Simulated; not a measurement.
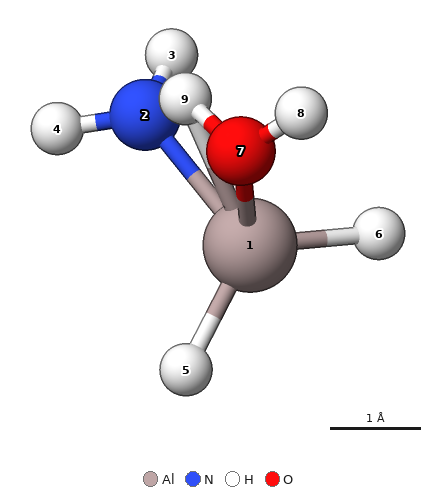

Figure 1. The input geometry (ball-and-stick view, seen at a tilt; atoms are numbered from 1 in the order of the input). Sticks mark near contacts. Bond lengths as drawn: Al–H 1.58 to 1.97 Å, Al–N 1.93 Å, Al–O 1.90 Å, H–N 1.01 Å and H–O 0.94 to 1.15 Å.

**Molecular dynamics, with input and output: AlNH6O (part 1 of 3)**

AlNH6O, computed with RHF/def2-SVP.

It belongs to a series of runs on one base structure; here: dynamics from the highest image of the converged band. Figures and captions count atoms from 1; the log counts them from 0 in places.

## Input file
```yaml
crystal:
  periodic: [false, false, false]
  atoms:
    - { symbol: Al, position_ang: [-0.033904, 0.211701, 0.136339] }
    - { symbol: "N", position_ang: [-0.025626, 0.095575, 2.067264] }
    - { symbol: H, position_ang: [-0.75892, -0.409246, 2.536787] }
    - { symbol: H, position_ang: [0.830961, -0.07039, 2.568178] }
    - { symbol: H, position_ang: [1.383147, 0.039025, -0.542523] }
    - { symbol: H, position_ang: [-1.357906, -0.374251, -0.514864] }
    - { symbol: O, position_ang: [-0.329586, 1.997338, 0.722485] }
    - { symbol: H, position_ang: [-1.041441, 2.593941, 0.549252] }
    - { symbol: H, position_ang: [-0.292928, 1.392809, 1.696984] }
basis:
  gaussian: { orbitals: def2-SVP }
hamiltonian:
  xc: hf
md:
  timestep: 0.5
  n_steps: 200
  ensemble: nve
  temperature: 100.0
  initial_velocities: maxwell_boltzmann
  seed: 7980
```

Machine: 1 thread of Arm Neoverse N1, 24 GiB of memory available, shared host.

Run as:
```bash
dft run input.yaml --threads 1 --pin off --max-ram 2048MiB --backend cpu --events-out ev --progress --plain --runs-dir out
```

## Log
```
Engine: dft, aarch64-unknown-linux-gnu
Functional definition: HF
  exchange = exact_x
  correlation = 0
799 factors; integrals over basis functions are off by at most 2.8e-4 eV
mean field evaluation 1: about -10189.7446 eV, gradient 3.7e1 eV
mean field evaluation 2: about -10189.7844 eV, gradient 3.7e1 eV
mean field evaluation 4: about -10192.6753 eV, gradient 2.4e0 eV
mean field evaluation 8: about -10192.7005 eV, gradient 1.7e-1 eV
mean field -10192.70063154 eV, -374.5748393484 hartree, gradient 2.2e-5 eV, S^2 0.000000; 0 other end points of the search recorded, 0 dependent functions left out
the calculation of the forces begins
reference -10192.70063154 eV, -374.5748393484 hartree; 17, 17 occupied and 59, 59 virtual orbitals, 799 factors
md step     0: t =     0.00 fs  T =   100.0 K  F+E_penalty+E_count = -10192.70063154 eV  E_kin = 0.090482 eV  conserved = -10192.61014954 eV  (33 SCF iters)
these checks for a lower state are left out or cut short: starts, cluster_reference, orbital_swaps, neighbouring_geometries, increment
799 factors; integrals over basis functions are off by at most 2.8e-4 eV
mean field evaluation 16: about -10192.6974 eV, gradient 1.9e-3 eV
mean field -10192.69743714 eV, -374.5747219566 hartree, gradient 1.8e-5 eV, S^2 0.000000; 0 other end points of the search recorded, 0 dependent functions left out
the calculation of the forces begins
reference -10192.69743714 eV, -374.5747219566 hartree; 17, 17 occupied and 59, 59 virtual orbitals, 799 factors
md step     1: t =     0.50 fs  T =    96.6 K  F+E_penalty+E_count = -10192.69743714 eV  E_kin = 0.087362 eV  conserved = -10192.61007470 eV  (25 SCF iters)
[... from here on the SCF iterations and repeated set-up lines of each step are left out, up to the last step ...]
md step     2: t =     1.00 fs  T =    87.7 K  F+E_penalty+E_count = -10192.68923181 eV  E_kin = 0.079388 eV  conserved = -10192.60984429 eV  (25 SCF iters)
md step     3: t =     1.50 fs  T =    77.4 K  F+E_penalty+E_count = -10192.67964005 eV  E_kin = 0.070068 eV  conserved = -10192.60957248 eV  (25 SCF iters)
md step     4: t =     2.00 fs  T =    70.1 K  F+E_penalty+E_count = -10192.67287193 eV  E_kin = 0.063461 eV  conserved = -10192.60941124 eV  (25 SCF iters)
md step     5: t =     2.50 fs  T =    68.5 K  F+E_penalty+E_count = -10192.67141516 eV  E_kin = 0.061964 eV  conserved = -10192.60945082 eV  (24 SCF iters)
md step     6: t =     3.00 fs  T =    71.9 K  F+E_penalty+E_count = -10192.67467758 eV  E_kin = 0.065022 eV  conserved = -10192.60965508 eV  (26 SCF iters)
md step     7: t =     3.50 fs  T =    77.0 K  F+E_penalty+E_count = -10192.67952333 eV  E_kin = 0.069632 eV  conserved = -10192.60989159 eV  (25 SCF iters)
md step     8: t =     4.00 fs  T =    79.8 K  F+E_penalty+E_count = -10192.68226882 eV  E_kin = 0.072243 eV  conserved = -10192.61002591 eV  (25 SCF iters)
md step     9: t =     4.50 fs  T =    78.2 K  F+E_penalty+E_count = -10192.68075221 eV  E_kin = 0.070754 eV  conserved = -10192.60999782 eV  (25 SCF iters)
md step    10: t =     5.00 fs  T =    72.4 K  F+E_penalty+E_count = -10192.67531381 eV  E_kin = 0.065480 eV  conserved = -10192.60983415 eV  (25 SCF iters)
md step    11: t =     5.50 fs  T =    65.0 K  F+E_penalty+E_count = -10192.66842921 eV  E_kin = 0.058812 eV  conserved = -10192.60961747 eV  (25 SCF iters)
md step    12: t =     6.00 fs  T =    59.7 K  F+E_penalty+E_count = -10192.66344294 eV  E_kin = 0.054000 eV  conserved = -10192.60944302 eV  (25 SCF iters)
md step    13: t =     6.50 fs  T =    59.3 K  F+E_penalty+E_count = -10192.66307424 eV  E_kin = 0.053692 eV  conserved = -10192.60938205 eV  (25 SCF iters)
md step    14: t =     7.00 fs  T =    65.0 K  F+E_penalty+E_count = -10192.66828201 eV  E_kin = 0.058822 eV  conserved = -10192.60945957 eV  (25 SCF iters)
md step    15: t =     7.50 fs  T =    75.4 K  F+E_penalty+E_count = -10192.67786980 eV  E_kin = 0.068224 eV  conserved = -10192.60964579 eV  (25 SCF iters)
md step    16: t =     8.00 fs  T =    87.4 K  F+E_penalty+E_count = -10192.68896334 eV  E_kin = 0.079098 eV  conserved = -10192.60986564 eV  (26 SCF iters)
md step    17: t =     8.50 fs  T =    97.5 K  F+E_penalty+E_count = -10192.69820854 eV  E_kin = 0.088185 eV  conserved = -10192.61002333 eV  (32 SCF iters)
md step    18: t =     9.00 fs  T =   103.0 K  F+E_penalty+E_count = -10192.70328155 eV  E_kin = 0.093241 eV  conserved = -10192.61004020 eV  (33 SCF iters)
md step    19: t =     9.50 fs  T =   104.1 K  F+E_penalty+E_count = -10192.70410057 eV  E_kin = 0.094202 eV  conserved = -10192.60989816 eV  (32 SCF iters)
md step    20: t =    10.00 fs  T =   103.2 K  F+E_penalty+E_count = -10192.70306595 eV  E_kin = 0.093398 eV  conserved = -10192.60966834 eV  (32 SCF iters)
md step    21: t =    10.50 fs  T =   104.4 K  F+E_penalty+E_count = -10192.70392905 eV  E_kin = 0.094439 eV  conserved = -10192.60949029 eV  (32 SCF iters)
md step    22: t =    11.00 fs  T =   110.7 K  F+E_penalty+E_count = -10192.70965771 eV  E_kin = 0.100169 eV  conserved = -10192.60948846 eV  (32 SCF iters)
md step    23: t =    11.50 fs  T =   122.6 K  F+E_penalty+E_count = -10192.72056537 eV  E_kin = 0.110889 eV  conserved = -10192.60967677 eV  (32 SCF iters)
md step    24: t =    12.00 fs  T =   137.2 K  F+E_penalty+E_count = -10192.73409342 eV  E_kin = 0.124155 eV  conserved = -10192.60993879 eV  (32 SCF iters)
md step    25: t =    12.50 fs  T =   150.8 K  F+E_penalty+E_count = -10192.74652402 eV  E_kin = 0.136414 eV  conserved = -10192.61011050 eV  (32 SCF iters)
md step    26: t =    13.00 fs  T =   160.6 K  F+E_penalty+E_count = -10192.75541398 eV  E_kin = 0.145318 eV  conserved = -10192.61009568 eV  (32 SCF iters)
md step    27: t =    13.50 fs  T =   167.0 K  F+E_penalty+E_count = -10192.76104194 eV  E_kin = 0.151116 eV  conserved = -10192.60992617 eV  (30 SCF iters)
md step    28: t =    14.00 fs  T =   172.7 K  F+E_penalty+E_count = -10192.76596993 eV  E_kin = 0.156240 eV  conserved = -10192.60972986 eV  (31 SCF iters)
md step    29: t =    14.50 fs  T =   180.7 K  F+E_penalty+E_count = -10192.77316368 eV  E_kin = 0.163523 eV  conserved = -10192.60964088 eV  (32 SCF iters)
md step    30: t =    15.00 fs  T =   192.6 K  F+E_penalty+E_count = -10192.78398949 eV  E_kin = 0.174272 eV  conserved = -10192.60971774 eV  (32 SCF iters)
md step    31: t =    15.50 fs  T =   207.1 K  F+E_penalty+E_count = -10192.79731293 eV  E_kin = 0.187392 eV  conserved = -10192.60992087 eV  (32 SCF iters)
md step    32: t =    16.00 fs  T =   220.9 K  F+E_penalty+E_count = -10192.81006401 eV  E_kin = 0.199913 eV  conserved = -10192.61015128 eV  (31 SCF iters)
md step    33: t =    16.50 fs  T =   230.4 K  F+E_penalty+E_count = -10192.81873367 eV  E_kin = 0.208427 eV  conserved = -10192.61030709 eV  (31 SCF iters)
md step    34: t =    17.00 fs  T =   232.8 K  F+E_penalty+E_count = -10192.82096607 eV  E_kin = 0.210647 eV  conserved = -10192.61031947 eV  (31 SCF iters)
md step    35: t =    17.50 fs  T =   228.2 K  F+E_penalty+E_count = -10192.81666712 eV  E_kin = 0.206503 eV  conserved = -10192.61016456 eV  (31 SCF iters)
md step    36: t =    18.00 fs  T =   219.4 K  F+E_penalty+E_count = -10192.80838366 eV  E_kin = 0.198512 eV  conserved = -10192.60987188 eV  (25 SCF iters)
md step    37: t =    18.50 fs  T =   211.4 K  F+E_penalty+E_count = -10192.80079719 eV  E_kin = 0.191262 eV  conserved = -10192.60953514 eV  (25 SCF iters)
md step    38: t =    19.00 fs  T =   209.9 K  F+E_penalty+E_count = -10192.79919685 eV  E_kin = 0.189893 eV  conserved = -10192.60930359 eV  (25 SCF iters)
md step    39: t =    19.50 fs  T =   218.6 K  F+E_penalty+E_count = -10192.80714778 eV  E_kin = 0.197827 eV  conserved = -10192.60932119 eV  (25 SCF iters)
md step    40: t =    20.00 fs  T =   237.3 K  F+E_penalty+E_count = -10192.82433433 eV  E_kin = 0.214708 eV  conserved = -10192.60962596 eV  (25 SCF iters)
md step    41: t =    20.50 fs  T =   260.8 K  F+E_penalty+E_count = -10192.84606863 eV  E_kin = 0.235981 eV  conserved = -10192.61008733 eV  (30 SCF iters)
md step    42: t =    21.00 fs  T =   281.7 K  F+E_penalty+E_count = -10192.86534307 eV  E_kin = 0.254889 eV  conserved = -10192.61045365 eV  (32 SCF iters)
md step    43: t =    21.50 fs  T =   294.2 K  F+E_penalty+E_count = -10192.87665956 eV  E_kin = 0.266159 eV  conserved = -10192.61050087 eV  (32 SCF iters)
md step    44: t =    22.00 fs  T =   297.5 K  F+E_penalty+E_count = -10192.87937557 eV  E_kin = 0.269183 eV  conserved = -10192.61019302 eV  (32 SCF iters)
md step    45: t =    22.50 fs  T =   296.7 K  F+E_penalty+E_count = -10192.87818329 eV  E_kin = 0.268449 eV  conserved = -10192.60973423 eV  (32 SCF iters)
md step    46: t =    23.00 fs  T =   299.0 K  F+E_penalty+E_count = -10192.88001231 eV  E_kin = 0.270573 eV  conserved = -10192.60943892 eV  (33 SCF iters)
md step    47: t =    23.50 fs  T =   309.3 K  F+E_penalty+E_count = -10192.88933989 eV  E_kin = 0.279847 eV  conserved = -10192.60949256 eV  (25 SCF iters)
md step    48: t =    24.00 fs  T =   326.7 K  F+E_penalty+E_count = -10192.90539693 eV  E_kin = 0.295574 eV  conserved = -10192.60982286 eV  (25 SCF iters)
md step    49: t =    24.50 fs  T =   345.9 K  F+E_penalty+E_count = -10192.92315373 eV  E_kin = 0.312953 eV  conserved = -10192.61020081 eV  (31 SCF iters)
md step    50: t =    25.00 fs  T =   360.6 K  F+E_penalty+E_count = -10192.93671037 eV  E_kin = 0.326278 eV  conserved = -10192.61043222 eV  (30 SCF iters)
md step    51: t =    25.50 fs  T =   366.8 K  F+E_penalty+E_count = -10192.94232082 eV  E_kin = 0.331871 eV  conserved = -10192.61045011 eV  (31 SCF iters)
md step    52: t =    26.00 fs  T =   363.9 K  F+E_penalty+E_count = -10192.93957998 eV  E_kin = 0.329297 eV  conserved = -10192.61028344 eV  (31 SCF iters)
md step    53: t =    26.50 fs  T =   354.9 K  F+E_penalty+E_count = -10192.93108075 eV  E_kin = 0.321082 eV  conserved = -10192.60999879 eV  (25 SCF iters)
md step    54: t =    27.00 fs  T =   344.5 K  F+E_penalty+E_count = -10192.92135527 eV  E_kin = 0.311674 eV  conserved = -10192.60968123 eV  (25 SCF iters)
md step    55: t =    27.50 fs  T =   338.2 K  F+E_penalty+E_count = -10192.91544060 eV  E_kin = 0.305997 eV  conserved = -10192.60944339 eV  (25 SCF iters)
md step    56: t =    28.00 fs  T =   340.0 K  F+E_penalty+E_count = -10192.91704403 eV  E_kin = 0.307635 eV  conserved = -10192.60940918 eV  (25 SCF iters)
md step    57: t =    28.50 fs  T =   350.4 K  F+E_penalty+E_count = -10192.92665380 eV  E_kin = 0.317014 eV  conserved = -10192.60964010 eV  (25 SCF iters)
md step    58: t =    29.00 fs  T =   365.5 K  F+E_penalty+E_count = -10192.94071886 eV  E_kin = 0.330672 eV  conserved = -10192.61004723 eV  (24 SCF iters)
md step    59: t =    29.50 fs  T =   378.8 K  F+E_penalty+E_count = -10192.95312188 eV  E_kin = 0.342731 eV  conserved = -10192.61039129 eV  (31 SCF iters)
md step    60: t =    30.00 fs  T =   385.0 K  F+E_penalty+E_count = -10192.95882473 eV  E_kin = 0.348400 eV  conserved = -10192.61042491 eV  (32 SCF iters)
md step    61: t =    30.50 fs  T =   383.9 K  F+E_penalty+E_count = -10192.95749911 eV  E_kin = 0.347399 eV  conserved = -10192.61010041 eV  (32 SCF iters)
md step    62: t =    31.00 fs  T =   380.7 K  F+E_penalty+E_count = -10192.95411612 eV  E_kin = 0.344463 eV  conserved = -10192.60965320 eV  (25 SCF iters)
md step    63: t =    31.50 fs  T =   382.4 K  F+E_penalty+E_count = -10192.95539844 eV  E_kin = 0.345971 eV  conserved = -10192.60942731 eV  (24 SCF iters)
md step    64: t =    32.00 fs  T =   392.5 K  F+E_penalty+E_count = -10192.96475117 eV  E_kin = 0.355177 eV  conserved = -10192.60957454 eV  (25 SCF iters)
md step    65: t =    32.50 fs  T =   409.0 K  F+E_penalty+E_count = -10192.97998679 eV  E_kin = 0.370039 eV  conserved = -10192.60994806 eV  (24 SCF iters)
md step    66: t =    33.00 fs  T =   425.6 K  F+E_penalty+E_count = -10192.99540298 eV  E_kin = 0.385119 eV  conserved = -10192.61028406 eV  (31 SCF iters)
md step    67: t =    33.50 fs  T =   436.9 K  F+E_penalty+E_count = -10193.00570232 eV  E_kin = 0.395278 eV  conserved = -10192.61042458 eV  (31 SCF iters)
md step    68: t =    34.00 fs  T =   440.0 K  F+E_penalty+E_count = -10193.00850943 eV  E_kin = 0.398141 eV  conserved = -10192.61036857 eV  (30 SCF iters)
md step    69: t =    34.50 fs  T =   435.9 K  F+E_penalty+E_count = -10193.00456194 eV  E_kin = 0.394369 eV  conserved = -10192.61019310 eV  (24 SCF iters)
md step    70: t =    35.00 fs  T =   427.3 K  F+E_penalty+E_count = -10192.99660369 eV  E_kin = 0.386628 eV  conserved = -10192.60997602 eV  (25 SCF iters)
md step    71: t =    35.50 fs  T =   418.2 K  F+E_penalty+E_count = -10192.98812991 eV  E_kin = 0.378352 eV  conserved = -10192.60977792 eV  (34 SCF iters)
md step    72: t =    36.00 fs  T =   411.9 K  F+E_penalty+E_count = -10192.98232962 eV  E_kin = 0.372668 eV  conserved = -10192.60966196 eV  (25 SCF iters)
md step    73: t =    36.50 fs  T =   410.4 K  F+E_penalty+E_count = -10192.98102747 eV  E_kin = 0.371331 eV  conserved = -10192.60969655 eV  (25 SCF iters)
md step    74: t =    37.00 fs  T =   413.1 K  F+E_penalty+E_count = -10192.98366502 eV  E_kin = 0.373761 eV  conserved = -10192.60990401 eV  (25 SCF iters)
md step    75: t =    37.50 fs  T =   416.6 K  F+E_penalty+E_count = -10192.98709780 eV  E_kin = 0.376911 eV  conserved = -10192.61018675 eV  (24 SCF iters)
md step    76: t =    38.00 fs  T =   416.5 K  F+E_penalty+E_count = -10192.98719162 eV  E_kin = 0.376855 eV  conserved = -10192.61033711 eV  (30 SCF iters)
md step    77: t =    38.50 fs  T =   410.8 K  F+E_penalty+E_count = -10192.98191946 eV  E_kin = 0.371725 eV  conserved = -10192.61019444 eV  (25 SCF iters)
md step    78: t =    39.00 fs  T =   402.0 K  F+E_penalty+E_count = -10192.97361102 eV  E_kin = 0.363779 eV  conserved = -10192.60983166 eV  (24 SCF iters)
md step    79: t =    39.50 fs  T =   395.9 K  F+E_penalty+E_count = -10192.96775340 eV  E_kin = 0.358216 eV  conserved = -10192.60953701 eV  (25 SCF iters)
md step    80: t =    40.00 fs  T =   397.0 K  F+E_penalty+E_count = -10192.96874553 eV  E_kin = 0.359200 eV  conserved = -10192.60954534 eV  (25 SCF iters)
md step    81: t =    40.50 fs  T =   405.2 K  F+E_penalty+E_count = -10192.97646154 eV  E_kin = 0.366647 eV  conserved = -10192.60981477 eV  (25 SCF iters)
md step    82: t =    41.00 fs  T =   416.3 K  F+E_penalty+E_count = -10192.98678927 eV  E_kin = 0.376679 eV  conserved = -10192.61011060 eV  (24 SCF iters)
md step    83: t =    41.50 fs  T =   425.3 K  F+E_penalty+E_count = -10192.99504714 eV  E_kin = 0.384798 eV  conserved = -10192.61024907 eV  (31 SCF iters)
md step    84: t =    42.00 fs  T =   429.5 K  F+E_penalty+E_count = -10192.99881751 eV  E_kin = 0.388605 eV  conserved = -10192.61021288 eV  (29 SCF iters)
md step    85: t =    42.50 fs  T =   429.1 K  F+E_penalty+E_count = -10192.99838213 eV  E_kin = 0.388291 eV  conserved = -10192.61009120 eV  (32 SCF iters)
md step    86: t =    43.00 fs  T =   426.1 K  F+E_penalty+E_count = -10192.99547789 eV  E_kin = 0.385500 eV  conserved = -10192.60997758 eV  (25 SCF iters)
md step    87: t =    43.50 fs  T =   422.1 K  F+E_penalty+E_count = -10192.99186000 eV  E_kin = 0.381941 eV  conserved = -10192.60991910 eV  (25 SCF iters)
md step    88: t =    44.00 fs  T =   418.4 K  F+E_penalty+E_count = -10192.98850567 eV  E_kin = 0.378586 eV  conserved = -10192.60992003 eV  (25 SCF iters)
md step    89: t =    44.50 fs  T =   415.0 K  F+E_penalty+E_count = -10192.98546987 eV  E_kin = 0.375500 eV  conserved = -10192.60996995 eV  (24 SCF iters)
```

Cost: the run behind this (9 atoms in its input) needed 4.6 min on one thread of Arm Neoverse N1. The machine was shared, and the program was a development build.
